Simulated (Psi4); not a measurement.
BSiH$_{2}$F: single-point calculation

BSiH$_{2}$F, multiplicity 3, SMILES B[Si]F, computed with CCSD(T)/6-31G*, ROHF (Psi4 1.11).

The geometry comes from this level: GFN2-xTB.

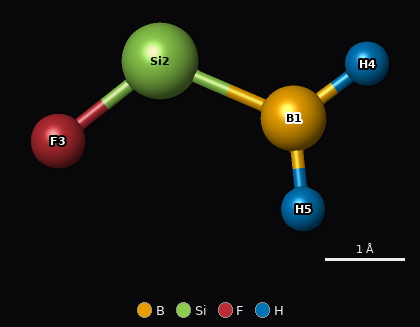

The structure (ball-and-stick view, seen at a tilt; atoms are numbered from 1 in the order of the input). Bond lengths as drawn: B–H 1.17 Å, B–Si 1.88 Å and F–Si 1.65 Å.

Input file (job.py)
```python
import psi4

psi4.set_memory('1600 MB')
psi4.set_num_threads(1)
psi4.core.set_output_file('run.log', False)

m = psi4.geometry("""
0 3
B      0.234950     0.685700    -0.124130
Si    -0.890020    -0.807470    -0.293660
F     -0.519870    -2.176130     0.558950
H     -0.000350     1.667090    -0.717680
H      1.175290     0.630810     0.576520
units angstrom
no_reorient
no_com
""")

psi4.set_options({
    'reference': 'rohf',
    'freeze_core': True,
    'cachelevel': 1,
})

e = psi4.energy('ccsd(t)/6-31G*', molecule=m)
print(f'ccsd(t)/6-31G* energy: {e:.10f} Eh')
```

Run as:
```bash
python job.py
```

What the program printed
```
=> Loading Basis Set <=

    Name: 6-31G*
    Role: ORBITAL
    Keyword: BASIS

         ---------------------------------------------------------
                                   SCF
                             ROHF Reference
                        1 Threads,   1525 MiB Core
         ---------------------------------------------------------

  ==> Geometry <==

    Molecular point group: c1
    Full point group: C1

    Geometry (in Angstrom), charge = 0, multiplicity = 3:

       Center              X                  Y                   Z               Mass
    ------------   -----------------  -----------------  -----------------  -----------------
         B            0.234950000000     0.685700000000    -0.124130000000    11.009305360000
         SI          -0.890020000000    -0.807470000000    -0.293660000000    27.976926534650
         F           -0.519870000000    -2.176130000000     0.558950000000    18.998403162730
         H           -0.000350000000     1.667090000000    -0.717680000000     1.007825032230
         H            1.175290000000     0.630810000000     0.576520000000     1.007825032230

  Running in c1 symmetry.

  Rotational constants: A =      0.92450  B =      0.12303  C =      0.10858 [cm^-1]
  Rotational constants: A =  27715.68259  B =   3688.33896  C =   3255.15150 [MHz]
  Nuclear repulsion =   80.830231592822145

  Charge       = 0
  Multiplicity = 3
  Electrons    = 30
  Nalpha       = 16
  Nbeta        = 14

  ==> Algorithm <==

  SCF Algorithm Type is PK.
  DIIS enabled.
  MOM disabled.
  Fractional occupation disabled.
  Guess Type is SAD.
  Energy threshold   = 1.00e-08
  Density threshold  = 1.00e-08
  Integral threshold = 1.00e-12

  ==> Primary Basis <==

  Basis Set: 6-31G*
    Blend: 6-31G*
    Number of shells: 24
    Number of basis functions: 53
    Number of Cartesian functions: 53
    Spherical Harmonics?: false
    Max angular momentum: 2

  ==> Integral Setup <==

  Using in-core PK algorithm.
   Calculation information:
      Number of atoms:                   5
      Number of AO shells:              24
      Number of primitives:             65
      Number of atomic orbitals:        53
      Number of basis functions:        53

      Integral cutoff                 1.00e-12
      Number of threads:                 1

  Performing in-core PK
  Using 2049192 doubles for integral storage.
  We computed 42672 shell quartets total.
  Whereas there are 45150 unique shell quartets.

  ==> DiskJK: Disk-Based J/K Matrices <==

    J tasked:                  Yes
    K tasked:                  Yes
    wK tasked:                  No
    Memory [MiB]:             1144
    Schwarz Cutoff:          1E-12

  Minimum eigenvalue in the overlap matrix is 7.5816446446E-03.
  Reciprocal condition number of the overlap matrix is 1.3260747945E-03.
    Using symmetric orthogonalization.

  ==> Pre-Iterations <==

  SCF Guess: Superposition of Atomic Densities via on-the-fly atomic UHF (no occupation information).

   -------------------------
    Irrep   Nso     Nmo
   -------------------------
     A         53      53
   -------------------------
    Total      53      53
   -------------------------

  ==> Iterations <==

                        Total Energy        Delta E     RMS |[F,P]|

   @ROHF iter SAD:  -413.10833941647616   -4.13108e+02   0.00000e+00
   @ROHF iter   1:  -414.09824253369584   -9.89903e-01   4.54445e-03 DIIS
   @ROHF iter   2:  -414.13945788632742   -4.12154e-02   2.83897e-03 DIIS
   @ROHF iter   3:  -414.15634725505652   -1.68894e-02   4.50259e-04 DIIS
   @ROHF iter   4:  -414.15803679445298   -1.68954e-03   2.23678e-04 DIIS
   @ROHF iter   5:  -414.15862375032361   -5.86956e-04   1.46337e-04 DIIS
   @ROHF iter   6:  -414.15902534383292   -4.01594e-04   5.34060e-05 DIIS
   @ROHF iter   7:  -414.15908122425554   -5.58804e-05   1.01130e-05 DIIS
   @ROHF iter   8:  -414.15908225489085   -1.03064e-06   1.56805e-06 DIIS
   @ROHF iter   9:  -414.15908228107048   -2.61796e-08   5.04618e-07 DIIS
   @ROHF iter  10:  -414.15908228318341   -2.11293e-09   1.18356e-07 DIIS
   @ROHF iter  11:  -414.15908228330198   -1.18575e-10   2.52114e-08 DIIS
   @ROHF iter  12:  -414.15908228330778   -5.79803e-12   4.74255e-09 DIIS
  Energy and wave function converged.

  ==> Post-Iterations <==

    Orbital Energies [Eh]
    ---------------------

    Doubly Occupied:

       1A    -68.820998     2A    -26.281246     3A     -7.608115
       4A     -6.175759     5A     -4.280155     6A     -4.279816
       7A     -4.278953     8A     -1.560262     9A     -0.757979
      10A     -0.690360    11A     -0.640331    12A     -0.638386
      13A     -0.518762    14A     -0.506007

    Singly Occupied:

      15A     -0.179710    16A     -0.137283

    Virtual:

      17A      0.124585    18A      0.143717    19A      0.215185
      20A      0.295697    21A      0.326047    22A      0.336431
      23A      0.373439    24A      0.458321    25A      0.538323
      26A      0.572715    27A      0.616147    28A      0.684374
      29A      0.793213    30A      0.809801    31A      0.854152
      32A      0.881336    33A      1.049623    34A      1.150319
      35A      1.183481    36A      1.217689    37A      1.491311
      38A      1.543035    39A      1.602220    40A      1.636455
      41A      1.660530    42A      1.868145    43A      1.927845
      44A      2.053640    45A      2.103765    46A      2.146808
      47A      2.160149    48A      2.294055    49A      2.347850
      50A      3.086397    51A      3.272507    52A      3.816049
      53A      4.434979

    Final Occupation by Irrep:
              A
    DOCC [    14 ]
    SOCC [     2 ]
    NA   [    16 ]
    NB   [    14 ]

  @ROHF Final Energy:  -414.15908228330778

   => Energetics <=

    Nuclear Repulsion Energy =             80.8302315928221446
    One-Electron Energy =                -735.1868747080422963
    Two-Electron Energy =                 240.1975608319123694
    Total Energy =                       -414.1590822833077254

Computation Completed

Properties will be evaluated at   0.000000,   0.000000,   0.000000 [a0]

Properties computed using the SCF density matrix

 Multipole Moments:

 ------------------------------------------------------------------------------------
     Multipole            Electronic (a.u.)      Nuclear  (a.u.)        Total (a.u.)
 ------------------------------------------------------------------------------------

 L = 1.  Multiply by 2.5417464519 to convert [e a0] to [Debye]
 Dipole X            :         27.6002699          -27.9479534           -0.3476835
 Dipole Y            :         47.9184772          -47.5518399            0.3666373
 Dipole Z            :         -0.7039353            0.2976319           -0.4063034
 Magnitude           :                                                    0.6483743

 ------------------------------------------------------------------------------------

	total time  =          0 seconds =       0.00 minutes
 MINTS: Wrapper to libmints.

   Calculation information:
      Number of threads:                 1
      Number of atoms:                   5
      Number of AO shells:              24
      Number of SO shells:              24
      Number of primitives:             65
      Number of atomic orbitals:        53
      Number of basis functions:        53

      Number of irreps:                  1
      Integral cutoff                 1.00e-12
      Number of functions per irrep: [  53 ]

 OEINTS: Overlap, kinetic, potential, dipole, and quadrupole integrals
         stored in file 35.

      Computing two-electron integrals...done
      Computed 974158 non-zero two-electron integrals.
        Stored in file 33.

	Wfn Parameters:
	--------------------
	Wavefunction         = CCSD_T
	Number of irreps     = 1
	Number of MOs        = 53
	Number of active MOs = 46
	AO-Basis             = NONE
	Semicanonical        = true
	Reference            = ROHF changed to UHF for semicanonical orbitals
	Print Level          = 1

	IRREP	# MOs	# FZDC	# DOCC	# SOCC	# VIRT	# FZVR
	-----	-----	------	------	------	------	------
	 A	   53	    7	    7	    2	    37	    0
	Transforming integrals...
	IWL integrals will be deleted.
	(OO|OO)...
	Presorting SO-basis two-electron integrals.
	Sorting File: SO Ints (nn|nn) nbuckets = 1
	Constructing frozen core operators
	Starting AA/AB first half-transformation.
	Sorting AA/AB half-transformed integrals.
	Starting BB first half-transformation.
	Sorting BB half-transformed integrals.
	First half integral transformation complete.
	Starting AA second half-transformation.
	Starting AB second half-transformation.
	Starting BB second half-transformation.
	Two-electron integral transformation complete.
	(OO|OV)...
	Starting AA second half-transformation.
	Starting AB second half-transformation.
	Starting BB second half-transformation.
	Two-electron integral transformation complete.
	(OO|VV)...
	Starting AA second half-transformation.
	Starting AB second half-transformation.
	Starting BB second half-transformation.
	Two-electron integral transformation complete.
	(OV|OO)...
	Starting AA/AB first half-transformation.
	Sorting AA/AB half-transformed integrals.
	Starting BB first half-transformation.
	Sorting BB half-transformed integrals.
	First half integral transformation complete.
	Starting AA second half-transformation.
	Starting AB second half-transformation.
	Starting BB second half-transformation.
	Two-electron integral transformation complete.
	(OV|OV)...
	Starting AA second half-transformation.
	Starting AB second half-transformation.
	Starting BB second half-transformation.
	Two-electron integral transformation complete.
	(OV|VV)...
	Starting AA second half-transformation.
	Starting AB second half-transformation.
	Starting BB second half-transformation.
	Two-electron integral transformation complete.
	(VV|OO)...
	Starting AA/AB first half-transformation.
	Sorting AA/AB half-transformed integrals.
	Starting BB first half-transformation.
	Sorting BB half-transformed integrals.
	First half integral transformation complete.
	Starting AA second half-transformation.
	Starting AB second half-transformation.
	Starting BB second half-transformation.
	Two-electron integral transformation complete.
	(VV|OV)...
	Starting AA second half-transformation.
	Starting AB second half-transformation.
	Starting BB second half-transformation.
	Two-electron integral transformation complete.
	(VV|VV)...
	Starting AA second half-transformation.
	Starting AB second half-transformation.
	Starting BB second half-transformation.
	Two-electron integral transformation complete.
	Frozen core energy     =   -440.84760097590362

	Size of irrep 0 of <AB|CD> integrals:      0.444 (MW) /      3.548 (MB)
	Total:                                     0.444 (MW) /      3.548 (MB)

	Size of irrep 0 of <ab|cd> integrals:      0.549 (MW) /      4.393 (MB)
	Total:                                     0.549 (MW) /      4.393 (MB)

	Size of irrep 0 of <Ab|Cd> integrals:      2.082 (MW) /     16.658 (MB)
	Total:                                     2.082 (MW) /     16.658 (MB)

	Size of irrep 0 of <IA|BC> integrals:      0.456 (MW) /      3.647 (MB)
	Total:                                     0.456 (MW) /      3.647 (MB)

	Size of irrep 0 of <ia|bc> integrals:      0.415 (MW) /      3.322 (MB)
	Total:                                     0.415 (MW) /      3.322 (MB)

	Size of irrep 0 of <Ia|Bc> integrals:      0.506 (MW) /      4.052 (MB)
	Total:                                     0.506 (MW) /      4.052 (MB)

	Size of irrep 0 of <iA|bC> integrals:      0.374 (MW) /      2.990 (MB)
	Total:                                     0.374 (MW) /      2.990 (MB)

	Size of irrep 0 of tIjAb amplitudes:       0.091 (MW) /      0.727 (MB)
	Total:                                     0.091 (MW) /      0.727 (MB)

	Nuclear Rep. energy          =     80.83023159282214
	SCF energy                   =   -414.15908228330778
	One-electron energy          =    -96.94176899969173
	Two-electron (AA) energy     =     11.00451334527369
	Two-electron (BB) energy     =      7.21272210639474
	Two-electron (AB) energy     =     24.58282064779988
	Two-electron energy          =     42.80005609946831
	Reference energy             =   -414.15908228330488

	total time  =          1 seconds =       0.02 minutes
            **************************
            *                        *
            *        CCENERGY        *
            *                        *
            **************************

    Nuclear Rep. energy (wfn)     =   80.830231592822145
    SCF energy          (wfn)     = -414.159082283307782
    Reference energy    (file100) = -414.159082283304883

    Input parameters:
    -----------------
    Wave function   =     CCSD_T
    Reference wfn   =     ROHF changed to UHF for Semicanonical Orbitals
    Brueckner       =     No
    Memory (Mbytes) =     1600.0
    Maxiter         =     50
    R_Convergence   =     1.0e-07
    E_Convergence   =     1.0e-06
    Restart         =     Yes
    DIIS            =     Yes
    AO Basis        =     NONE
    ABCD            =     NEW
    Cache Level     =     1
    Cache Type      =     LRU
    Print Level     =     1
    Num. of threads =     1
    # Amps to Print =     10
    Print MP2 Amps? =     No
    Analyze T2 Amps =     No
    Print Pair Ener =     No
    Local CC        =     No
    SCS-MP2         =     False
    SCSN-MP2        =     False
    SCS-CCSD        =     False

MP2 correlation energy -0.3075697364483424
                Solving CC Amplitude Equations
                ------------------------------
  Iter             Energy              RMS        T1Diag      D1Diag    New D1Diag    D2Diag
  ----     ---------------------    ---------   ----------  ----------  ----------   --------
     0        -0.307592118848947    0.000e+00    0.007721    0.000000    0.000000    0.000000
     1        -0.319442419085261    9.358e-02    0.021304    0.000000    0.000000    0.000000
     2        -0.329909330052037    3.641e-02    0.024307    0.000000    0.000000    0.000000
     3        -0.334007087347267    2.650e-02    0.032106    0.000000    0.000000    0.000000
     4        -0.334417473242704    1.287e-02    0.038019    0.000000    0.000000    0.000000
     5        -0.334456077700465    6.064e-03    0.040955    0.000000    0.000000    0.000000
     6        -0.334515129563026    2.187e-03    0.041613    0.000000    0.000000    0.000000
     7        -0.334532833565629    8.777e-04    0.041737    0.000000    0.000000    0.000000
     8        -0.334537123704117    3.596e-04    0.041746    0.000000    0.000000    0.000000
     9        -0.334541203135313    1.317e-04    0.041740    0.000000    0.000000    0.000000
    10        -0.334540376454028    5.921e-05    0.041747    0.000000    0.000000    0.000000
    11        -0.334539891846450    2.354e-05    0.041744    0.000000    0.000000    0.000000
    12        -0.334539766777893    8.551e-06    0.041745    0.000000    0.000000    0.000000
    13        -0.334539904683278    3.812e-06    0.041745    0.000000    0.000000    0.000000
    14        -0.334539973666209    1.714e-06    0.041745    0.000000    0.000000    0.000000
    15        -0.334540002447278    6.946e-07    0.041745    0.000000    0.000000    0.000000
    16        -0.334540013065053    3.376e-07    0.041745    0.000000    0.000000    0.000000
    17        -0.334540011071629    1.470e-07    0.041745    0.000000    0.000000    0.000000
    18        -0.334540009088896    7.256e-08    0.041745    0.000000    0.000000    0.000000

    Iterations converged.

    Largest TIA Amplitudes:
              8   0        -0.0977068379
              8  11        -0.0251647757
              3   0        -0.0218125349
              6   1        -0.0211623484
              4   2         0.0201273691
              2   1        -0.0142850815
              1   1         0.0140513495
              2   5        -0.0116210370
              7   2         0.0110319326
              7  16         0.0103713534

    Largest Tia Amplitudes:
              6   0         0.0822984099
              3   0         0.0413552312
              4   1         0.0399817897
              5   0        -0.0237659680
              1   0         0.0225993349
              4   3        -0.0198343936
              3   4        -0.0157519044
              2   0         0.0145995747
              6   5         0.0119842566
              6   7         0.0095757093

    Largest TIJAB Amplitudes:
      8   7   2   0        -0.0346773994
      8   7   7   0         0.0254566124
      8   7   9   0        -0.0238980960
      8   6   1   0        -0.0209029569
      4   3  23  22         0.0168618414
      8   6  10   0        -0.0164982809
      4   3  30  29         0.0161595244
      8   7   7   6        -0.0150999841
      8   7  15  12        -0.0129268247
      8   7  12   2        -0.0123969945

    Largest Tijab Amplitudes:
      4   3  25  24         0.0176972745
      4   3  32  31        -0.0163768143
      6   5   6   2        -0.0110646671
      4   2  24  23        -0.0101501348
      6   3   2   0        -0.0099314058
      3   2  25  23        -0.0099036596
      4   1  24  23        -0.0097846016
      3   1  25  23        -0.0094640074
      6   5   9   5        -0.0092502867
      6   4   2   1        -0.0089874619

    Largest TIjAb Amplitudes:
      8   6   0   0        -0.0726369047
      3   4  22  24        -0.0347032601
      7   6   0   1        -0.0324339045
      4   3  23  25         0.0324079674
      7   6   2   0         0.0291566364
      5   6   1   2        -0.0262941491
      8   6   0   7        -0.0245109132
      8   5   0   0         0.0239616743
      3   3  22  25        -0.0238563939
      6   5  10  12         0.0234879191

    SCF energy       (wfn)                    = -414.159082283307782
    Reference energy (file100)                = -414.159082283304883

    Opposite-spin MP2 correlation energy      =   -0.227769908232629
    Same-spin MP2 correlation energy          =   -0.078601790966564
    Singles MP2 correlation energy            =   -0.001198037249150
    MP2 correlation energy                    =   -0.307569736448342
      * MP2 total energy                      = -414.466652019753212

    Opposite-spin CCSD correlation energy     =   -0.259215756427682
    Same-spin CCSD correlation energy         =   -0.073841913541980
    Singles CCSD correlation energy           =   -0.001482339119233
    CCSD correlation energy                   =   -0.334540009088896
      * CCSD total energy                     = -414.493622292393752

            **************************
            *                        *
            *        CCTRIPLES       *
            *                        *
            **************************

    Wave function   =    CCSD_T
    Reference wfn   =    ROHF changed to UHF for Semicanonical Orbitals

    Nuclear Rep. energy (wfn)                =   80.830231592822145
    SCF energy          (wfn)                = -414.159082283307782
    Reference energy    (file100)            = -414.159082283304883
    CCSD energy         (file100)            =   -0.334540009088896
    Total CCSD energy   (file100)            = -414.493622292393752

    Number of ijk index combinations:
    Spin Case AAA:                                  84
    Spin Case BBB:                                  35
    Spin Case AAB:                                 252
    Spin Case ABB:                                 189
    AAA (T) energy                             =   -0.000292137740565
    BBB (T) energy                             =   -0.000125368301575
    AAB (T) energy                             =   -0.005044991970561
    ABB (T) energy                             =   -0.003288575020103
    (T) energy                                   =   -0.008751073032806
      * CCSD(T) total energy                     = -414.502373365426592
```

Standard output
```
ccsd(t)/6-31G* energy: -414.5023733654 Eh
```

Key numbers

```csv
quantity,value
outcome,converged
total energy,−414.502373 hartree
SCF energy,−414.159082 hartree
MP2 energy,−414.466652 hartree
CCSD energy,−414.493622 hartree
correlation energy,−0.343291 hartree
(T) correction,−0.008751 hartree
basis functions,53
T1 diagnostic,0.042
hardware,"1 thread of Intel Xeon (Sapphire Rapids), 64 GiB of memory available, shared host"
wall time,13 s
peak memory,0.2 GiB
```

Notes

Settings chosen away from the usual ones: cachelevel set to 1.
